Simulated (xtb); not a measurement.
# C4H9As (SMILES C=CCC[AsH2]) at GFN-FF

Aim: the energy change on altering one bond length of C4H9As at GFN-FF, from 2 runs. 

Program for the calculation: xtb 6.7.1.

7 further runs of the same task are left out: 7 set aside as unsound or not needed.

## Step 1: The molecule

C4H9As: 14 atoms, total charge 0, spin state singlet. SMILES: `C=CCC[AsH2]`. The shape comes from GFN2-xTB, which is rough for such elements, and wasn't checked as a minimum. This is one conformer, not always the lowest.

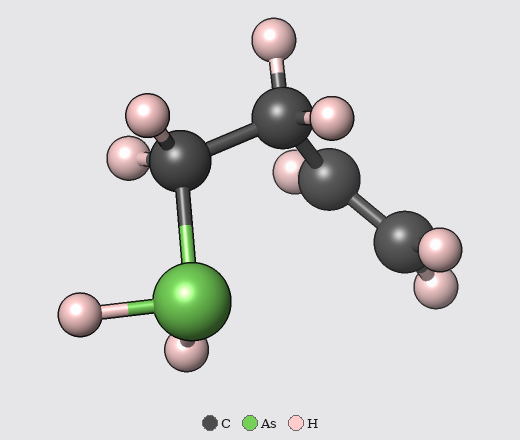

Viewed from a chosen angle; carbon dark grey, arsenic green, hydrogen pink.

## Step 2: Energy and forces at GFN-FF

input.xyz reads:

```xyz
14

C     -1.415820     1.522600     0.101530
C     -0.964980     0.459750     0.743060
C      0.483760     0.201550     1.006310
C      1.002870    -0.905290     0.084670
As     0.819300    -0.406650    -1.833660
H     -2.464120     1.672420    -0.094780
H     -0.747140     2.299510    -0.236970
H     -1.647450    -0.310130     1.081470
H      1.055150     1.116810     0.826390
H      0.624500    -0.093230     2.050960
H      2.065690    -1.073810     0.286210
H      0.475340    -1.841250     0.281620
H      1.303860    -1.743810    -2.322640
H     -0.590970    -0.898490    -1.974160
```

Command:

```sh
$ xtb --gff --grad -- input.xyz > input.out 2> xtb.err
```

Output (excerpt; [...] marks lines left out):

```text
* xtb version 6.7.1
[...]
         ::                     SUMMARY                     ::
         :::::::::::::::::::::::::::::::::::::::::::::::::::::
         :: total energy              -1.941594253526 Eh    ::
         :: gradient norm              0.022253835863 Eh/a0 ::
         ::.................................................::
         :: bond energy               -2.045097978043 Eh    ::
         :: angle energy               0.004712258132 Eh    ::
         :: torsion energy             0.001200348358 Eh    ::
         :: repulsion energy           0.112282751409 Eh    ::
         :: electrostat energy        -0.004763345218 Eh    ::
         :: dispersion energy         -0.007779642768 Eh    ::
         :: HB energy                 -0.000000122827 Eh    ::
         :: XB energy                 -0.000867568685 Eh    ::
         :: bonded atm energy         -0.001280953883 Eh    ::
         :: external energy            0.000000000000 Eh    ::
         :: add. restraining           0.000000000000 Eh    ::
         :: total charge               0.000000000000 e     ::
[...]
molecular dipole:
                 x           y           z       tot (Debye)
 q only:        0.095      -0.004      -0.118       0.385
           -------------------------------------------------
          | TOTAL ENERGY               -1.941594253526 Eh   |
          | GRADIENT NORM               0.022253835863 Eh/α |
           -------------------------------------------------
########################################################################
[WARNING] Runtime exception occurred
-1- gfnff_setup: Could not read topology file.
########################################################################
[...]
```

Standard error:

```text
normal termination of xtb
```

Wall time 0.047 s (1 thread of AMD EPYC 7R13 (Zen 3), shared host).

## Step 3: The distorted shape, same level

input.xyz reads:

```xyz
14
start
C     -1.633161     1.561335     0.062037
C     -1.182321     0.498485     0.703567
C      0.483760     0.201550     1.006310
C      1.002870    -0.905290     0.084670
As     0.819300    -0.406650    -1.833660
H     -2.681461     1.711155    -0.134273
H     -0.964481     2.338245    -0.276463
H     -1.864791    -0.271395     1.041977
H      1.055150     1.116810     0.826390
H      0.624500    -0.093230     2.050960
H      2.065690    -1.073810     0.286210
H      0.475340    -1.841250     0.281620
H      1.303860    -1.743810    -2.322640
H     -0.590970    -0.898490    -1.974160
```

Command:

```sh
$ xtb input.xyz --gfnff -u 0 --grad > input.out 2> xtb.err
```

Output (excerpt; [...] marks lines left out):

```text
* xtb version 6.7.1
[...]
         ::                     SUMMARY                     ::
         :::::::::::::::::::::::::::::::::::::::::::::::::::::
         :: total energy              -1.923256208718 Eh    ::
         :: gradient norm              0.105821502910 Eh/a0 ::
         ::.................................................::
         :: bond energy               -2.013822314621 Eh    ::
         :: angle energy               0.004575590477 Eh    ::
         :: torsion energy             0.000613064083 Eh    ::
         :: repulsion energy           0.099475981814 Eh    ::
         :: electrostat energy        -0.004881739098 Eh    ::
         :: dispersion energy         -0.007621734678 Eh    ::
         :: HB energy                 -0.000000202810 Eh    ::
         :: XB energy                 -0.000680388650 Eh    ::
         :: bonded atm energy         -0.000914465236 Eh    ::
         :: external energy            0.000000000000 Eh    ::
         :: add. restraining           0.000000000000 Eh    ::
         :: total charge              -0.000000000000 e     ::
[...]
molecular dipole:
                 x           y           z       tot (Debye)
 q only:        0.104      -0.007      -0.122       0.408
           -------------------------------------------------
          | TOTAL ENERGY               -1.923256208718 Eh   |
          | GRADIENT NORM               0.105821502910 Eh/α |
           -------------------------------------------------
########################################################################
[WARNING] Runtime exception occurred
-1- gfnff_setup: Could not read topology file.
########################################################################
[...]
```

Standard error:

```text
normal termination of xtb
```

Wall time 0.035 s (1 thread of AMD EPYC 7R13 (Zen 3), shared host).

## Step 4: Outcome

At GFN-FF:

```
                                                         quantity          value
                      first shape: steric energy (arbitrary zero)    -1.94159 Eh
                 first shape: dipole moment (from atomic charges)         0.39 D
                                   first shape: dispersion energy  -20.43 kJ/mol
                            first shape: largest force on an atom     0.799 eV/Å
                  distorted shape: steric energy (arbitrary zero)    -1.92326 Eh
             distorted shape: dipole moment (from atomic charges)         0.41 D
                               distorted shape: dispersion energy  -20.01 kJ/mol
                        distorted shape: largest force on an atom     3.987 eV/Å
energy change with the C2–C3 bond stretched from 1.495 to 1.719 Å       0.499 eV
```

**Reading.** With the C2–C3 bond stretched from 1.495 to 1.719 Å the energy rises by 0.50 eV (11.5 kcal/mol). The first shape isn't relaxed at this level, so the change isn't measured from a minimum. The largest force (first shape) is 0.80 eV/Å: the shape isn't a stationary point for this species at this level.
